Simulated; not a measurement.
# States layer by layer in O/Pb(100)

The density of states of O/Pb(100), projected onto the atoms of each layer (PBEsol, 5 × 5 k-points in the plane). Symbols along the top name the layers, the dashed line is the Fermi level. The brightest or darkest 1 % of values share one colour.

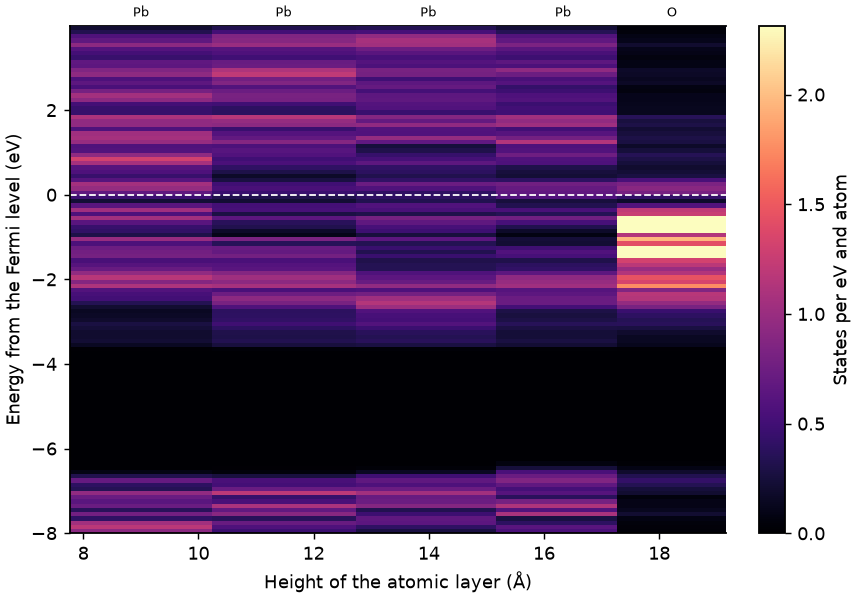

The filled O states in this window gather around −1.0 eV: 64 % of them lie within 0.75 eV of it. Within 1 eV of the Fermi level the O layer at 18.2 Å has the most states, 0.98 per eV and atom, and the Pb layer at 11.5 Å the fewest, 0.39. There is one O atom to 24.5 Å² of surface. O sits on the upper face alone, on top of metal atoms; whether it would rather sit elsewhere isn't told here. The lower face is bare. Spin–orbit coupling is left out.

Unless a measurement is named, the values are calculated.

Cost of the run (relaxation of atoms and DOS, PBEsol, Pb8O, 18 atoms, k-mesh 5×5×1, cutoff 420 eV): 2.4 min of wall time on 4 threads of Arm Neoverse V2, shared host.
